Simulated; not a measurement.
Task: 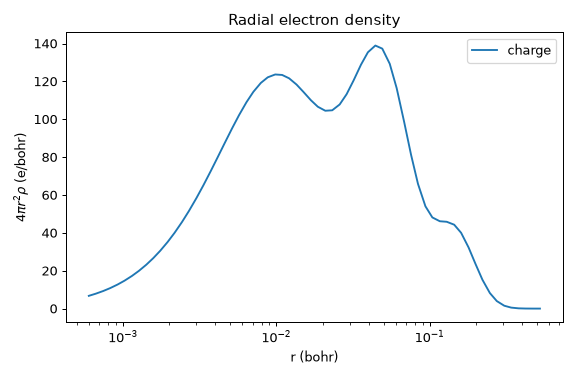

The figure shows the radial density 4 pi r^2 rho of an atom or ion with 15 electrons. Calculated with a radial shooting solver on a logarithmic mesh with Libxc functionals: Dirac Kohn-Sham, exchange-only PBE, spin-unpolarised, spherical densities, finite nucleus; Fermi nuclear charge, rms radius of each element as measured or else 0.836 A^(1/3) + 0.57 fm. Describe its shells and estimate the nuclear charge.

Result: D(r) has 2 maxima, at r = 0.0101, 0.0453 bohr, and minima at 0.0217 bohr, inside which lie 2.13 electrons. The innermost maximum, from 1s, lies near gamma/Z bohr with gamma = sqrt(1 - (Z/c)^2) = 0.790, here 0.00941 bohr (found: 0.0101), and its height grows with Z. The curve was computed for the polonium ion Po69+ (Z = 84) in [Ne] 3s2 3p3; at this resolution the neighbouring elements of the same electron count fit nearly as well.

The run behind this took 0.04 s of wall time on one thread (processor not recorded).
